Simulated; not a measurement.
**Al3GaIr: a trial structure relaxed**

Where does this trial cell of Al3GaIr go when cell and atoms are let free?

Program: an electronic-structure code. Level of theory: DFT PBE, scalar-relativistic, plane waves, PAW. These are calculated values, not measurements.

### Step 1. The structure to begin with

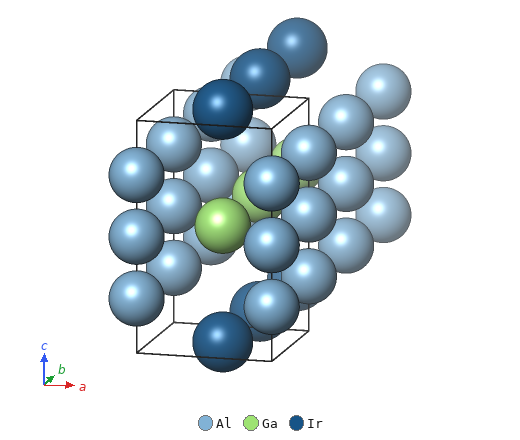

Start, viewed slightly off an axis; aluminium light blue, gallium green, iridium blue. 1×3×1 cells are drawn. Atoms on the faces are drawn again on the opposite ones.

Coordinates:

```
CELL_PARAMETERS angstrom
3.55422 0.00000 0.00000
0.00000 3.55422 0.00000
0.00000 0.00000 6.05908
ATOMIC_POSITIONS crystal
Al 0.00000 0.00000 0.76538
Al 0.00000 0.00000 0.23462
Al 0.00000 0.00000 0.50000
Ga 0.50000 0.50000 0.50000
Ir 0.50000 0.50000 0.00000
```

Recipe of the guess: random cell by space group and Wyckoff sites (P4/mmm, No. 123). The dimensions are guesses.

### Step 2. Probe: one point on a coarse mesh

The input, input.yaml:

```yaml
crystal:
  lattice:
    - [3.55421612, 0.0, 0.0]
    - [0.0, 3.55421612, 0.0]
    - [0.0, 0.0, 6.05907658]
  atoms:
    - { symbol: Al, position: [0.0, 0.0, 0.76537917] }
    - { symbol: Al, position: [0.0, 0.0, 0.23462083] }
    - { symbol: Al, position: [0.0, 0.0, 0.5] }
    - { symbol: Ga, position: [0.5, 0.5, 0.5] }
    - { symbol: Ir, position: [0.5, 0.5, 0.0] }
basis:
  ecutwfc: 420
kpoints:
  mp_grid: { grid: [6, 6, 4] }
hamiltonian:
  xc: pbe
scf:
  occupations: { method: gaussian, width: 0.1 }
  lower_state_search: "off"
output:
  forces: true
  stress: true
  eigenvalues: true
```

On the command line:

```sh
dft run input.yaml --threads 1 --pin off --max-ram 2560MiB --backend cpu --events-out ev --progress --plain --runs-dir out
```

What it wrote, cut to the lines that bear on the results:

```text
Warning: RAYON_NUM_THREADS=1 ignored (pool sized by the plan → 1); use --threads N
[...]
Pseudopotentials: kind: paw
Pseudopotential: Al, paw, valence charge 3, recommended cutoff 420 eV (normal), Al.paw
Pseudopotential: Ga, paw, valence charge 13, recommended cutoff 420 eV (normal), Ga.paw
Pseudopotential: Ir, paw, valence charge 17, recommended cutoff 420 eV (normal), Ir.paw
Functional definition: PBE
[...]
Crystal: 5 atoms, lattice volume = 76.541 Å³
Basis set: ecut = 420 eV, 1497 PW (Γ), exchange–correlation on 48×48×90 points (8 copies of the dense FFT grid, shifted against one another)
Bands: 25, of which v1, the nominal top of the filled ones, is band 20 counted from 1 (19 counted from 0)
Symmetry: 16 space group operations
[...]
SCF converged after 8 iterations
Free energy (F): -17313.836134 eV
[...]
E sigma→0 (E₀):  -17313.828943 eV
Entropy (-TS):   -0.014382 eV (-2.876 meV/atom)
Fermi energy:    11.733816 eV
[...]
--- Forces (eV/Å), atoms counted from 1 ---
  atom   1  Al     0.00000000     0.00000000    28.13747066
  atom   2  Al     0.00000000     0.00000000   -28.13747066
  atom   3  Al    -0.00000000     0.00000000     0.00000000
  atom   4  Ga     0.00000000     0.00000000     0.00000000
  atom   5  Ir     0.00000000     0.00000000     0.00000000
[...]
--- Stress (GPa, compression-positive) ---
       -6.816525       0.000000       0.000000
        0.000000      -6.816525       0.000000
        0.000000       0.000000     175.478484
  P = ⅓ Tr σ = 53.9485 GPa (539.485 kbar)
--- Band table (eV; the first three rows and the last of 30) ---
[... band rows left out ...]
[...]
```

It took 1.8 s on 1 thread of Intel Xeon 6975P-C (Granite Rapids), shared host; peak memory 0.39 GiB.

The probe gives pressure 53.9 GPa, largest force 28.14 eV/Å, gap on this mesh none (metal). A guess like this is first relaxed loosely on the coarse mesh.

(Part 1 of 3 ends here.)
